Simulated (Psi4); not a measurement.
**C2H3O (acetyl radical): UHF/3-21G (density fitting)**

Aim: molecular dynamics of C2H3O (acetyl radical). The job is set up through an ASE script.

The results are computed with Psi4 1.11.

### 1 Starting point

The species is C2H3O (6 atoms), typed as a doublet with charge 0. SMILES: `C[C]=O`. The shape is that of a PBE0-D4/def2-TZVP optimisation. The run starts from this shape.

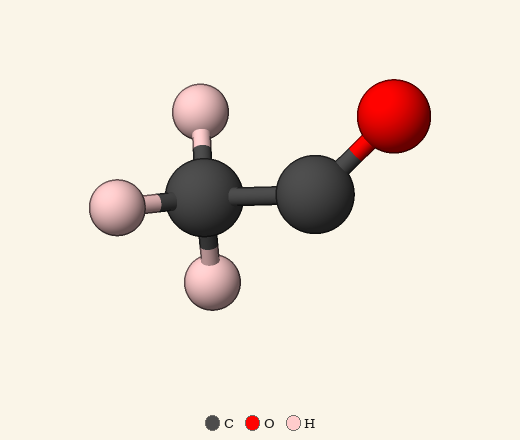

The structure, seen from a chosen angle (carbon dark grey, oxygen red, hydrogen pink).

### 2 Molecular dynamics at UHF/3-21G (density fitting)

Input file c2h3o_ase.py:

```python
import numpy as np
from ase.calculators.psi4 import Psi4
from ase import Atoms
from ase import units
from ase.md.velocitydistribution import MaxwellBoltzmannDistribution, Stationary
from ase.md.verlet import VelocityVerlet

a = Atoms(['C', 'C', 'O', 'H', 'H', 'H'], positions=[
    [-0.150600, 0.360900, -0.246200],
    [-0.095300, -0.937800, 0.496900],
    [0.811800, -1.439800, 1.050900],
    [-0.929700, 0.983800, 0.196900],
    [0.814100, 0.875700, -0.222400],
    [-0.450200, 0.157100, -1.276100],
])
calc = Psi4(atoms=a, method='hf', basis='3-21G', memory='1600MB', num_threads=1, charge=0, multiplicity=2, label='calc', reference='uhf')
a.calc = calc

MaxwellBoltzmannDistribution(a, temperature_K=100.0, rng=np.random.default_rng(280))
Stationary(a)
dyn = VelocityVerlet(a, 0.5 * units.fs)
def show():
    ep, ek = a.get_potential_energy(), a.get_kinetic_energy()
    print(f'step {dyn.nsteps:3d}  Epot {ep:14.6f}  Ekin {ek:9.6f}  Etot {ep + ek:14.6f} eV  T {a.get_temperature():7.1f} K')
dyn.attach(show)
dyn.run(25)
```

Started as:

```
$ python c2h3o_ase.py
```

calc.dat:

```text
gradient() will perform analytic gradient computation.

   => Loading Basis Set <=

    Name: 3-21G
    Role: ORBITAL
    Keyword: BASIS

         ---------------------------------------------------------
                                   SCF
                              UHF Reference
                        1 Threads,   1525 MiB Core
         ---------------------------------------------------------

  ==> Geometry <==

    Molecular point group: c1
    Full point group: C1

    Geometry (in Angstrom), charge = 0, multiplicity = 2:

[... 95 lines left out ...]
   @DF-UHF iter SAD:  -150.53273679854152   -1.50533e+02   0.00000e+00
[... 4 lines left out ...]
   @DF-UHF iter   5:  -151.43531806486328   -2.33883e-04   1.65036e-04 ADIIS/DIIS
[... 4 lines left out ...]
   @DF-UHF iter  10:  -151.43568768280957   -2.62393e-05   1.82140e-05 DIIS
[... 4 lines left out ...]
   @DF-UHF iter  15:  -151.43569008255244   -2.19796e-09   3.22716e-07 DIIS
[... 4 lines left out ...]
   @DF-UHF iter  20:  -151.43569008354507   -1.64846e-12   8.15214e-09 DIIS
[... 7 lines left out ...]
   @S   Expected:                5.000000000E-01
[... 52 lines left out ...]
    One-Electron Energy =                -329.5120881077759805
[... 27 lines left out ...]
 Dipole Z            :          1.8213007           -2.4351774           -0.6138767
[... 38 lines left out ...]
  ==> DFJKGrad: Density-Fitted SCF Gradients <==

    Gradient:                    1
    J tasked:                  Yes
    K tasked:                  Yes
    wK tasked:                  No
    Integrals threads:           1
    Memory [MiB]:             1144
    Schwarz Cutoff:          1E-12
    Fitting Condition:       1E-10

   => Auxiliary Basis Set <=

  Basis Set: (3-21G AUX)
    Blend: DEF2-UNIVERSAL-JKFIT
    Number of shells: 93
    Number of basis functions: 331
    Number of Cartesian functions: 331
    Spherical Harmonics?: false
    Max angular momentum: 4

  -Total Gradient:
     Atom            X                  Y                   Z
    ------   -----------------  -----------------  -----------------
       1        0.006503119498    -0.005051525223     0.008858477046
       2       -0.030707546360     0.001264981030    -0.014103891631
       3        0.027349513918    -0.004025197730     0.010547712955
       4        0.002835928062     0.010118404220     0.001641539217
       5       -0.007888316094    -0.000755820102     0.000776101172
       6        0.001907300976    -0.001550842195    -0.007719938760

	total time  =          0 seconds =       0.00 minutes
```

On the terminal:

```text
step   0  Epot   -4120.825089  Ekin  0.108628  Etot   -4120.716461 eV  T   140.1 K
step   1  Epot   -4120.821207  Ekin  0.104768  Etot   -4120.716439 eV  T   135.1 K
step   2  Epot   -4120.815290  Ekin  0.098889  Etot   -4120.716401 eV  T   127.5 K
step   3  Epot   -4120.807922  Ekin  0.091573  Etot   -4120.716350 eV  T   118.1 K
step   4  Epot   -4120.799885  Ekin  0.083591  Etot   -4120.716294 eV  T   107.8 K
step   5  Epot   -4120.792025  Ekin  0.075780  Etot   -4120.716245 eV  T    97.7 K
step   6  Epot   -4120.785096  Ekin  0.068885  Etot   -4120.716211 eV  T    88.8 K
step   7  Epot   -4120.779620  Ekin  0.063422  Etot   -4120.716197 eV  T    81.8 K
step   8  Epot   -4120.775823  Ekin  0.059623  Etot   -4120.716200 eV  T    76.9 K
step   9  Epot   -4120.773676  Ekin  0.057464  Etot   -4120.716212 eV  T    74.1 K
step  10  Epot   -4120.773003  Ekin  0.056777  Etot   -4120.716227 eV  T    73.2 K
step  11  Epot   -4120.773576  Ekin  0.057334  Etot   -4120.716241 eV  T    73.9 K
step  12  Epot   -4120.775152  Ekin  0.058894  Etot   -4120.716258 eV  T    75.9 K
step  13  Epot   -4120.777449  Ekin  0.061169  Etot   -4120.716281 eV  T    78.9 K
step  14  Epot   -4120.780102  Ekin  0.063794  Etot   -4120.716308 eV  T    82.3 K
step  15  Epot   -4120.782667  Ekin  0.066330  Etot   -4120.716337 eV  T    85.5 K
step  16  Epot   -4120.784685  Ekin  0.068325  Etot   -4120.716360 eV  T    88.1 K
step  17  Epot   -4120.785797  Ekin  0.069426  Etot   -4120.716371 eV  T    89.5 K
step  18  Epot   -4120.785828  Ekin  0.069461  Etot   -4120.716368 eV  T    89.6 K
step  19  Epot   -4120.784832  Ekin  0.068480  Etot   -4120.716352 eV  T    88.3 K
step  20  Epot   -4120.783059  Ekin  0.066730  Etot   -4120.716329 eV  T    86.0 K
step  21  Epot   -4120.780880  Ekin  0.064575  Etot   -4120.716305 eV  T    83.3 K
step  22  Epot   -4120.778696  Ekin  0.062414  Etot   -4120.716283 eV  T    80.5 K
step  23  Epot   -4120.776860  Ekin  0.060592  Etot   -4120.716268 eV  T    78.1 K
step  24  Epot   -4120.775607  Ekin  0.059344  Etot   -4120.716263 eV  T    76.5 K
step  25  Epot   -4120.775021  Ekin  0.058754  Etot   -4120.716267 eV  T    75.8 K
```

Run time: 22 s. Hardware: 1 thread of Intel Xeon Platinum 8259CL at 2.50GHz (Skylake/Cascade Lake), shared host; peak memory 0.21 GiB.

The path in brief:

```
step  potential energy change (eV)  largest force (eV/Å)
   0                        0.0000                1.0733
   2                        0.0098                1.6255
   4                        0.0252                2.0058
   6                        0.0400                2.1285
   8                        0.0493                1.9651
  10                        0.0521                1.5528
  12                        0.0499                0.9906
  14                        0.0450                0.8705
  16                        0.0404                0.8466
  18                        0.0393                1.3295
  20                        0.0420                1.6710
  22                        0.0464                1.8347
  24                        0.0495                1.8151
  25                        0.0501                1.7389
```

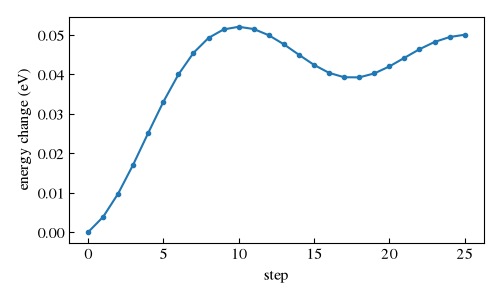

Energy along the run.

### 3 What came out

Level: UHF/3-21G (density fitting).

```
                          quantity          value
potential energy of the last frame  -151.43569 Eh
```
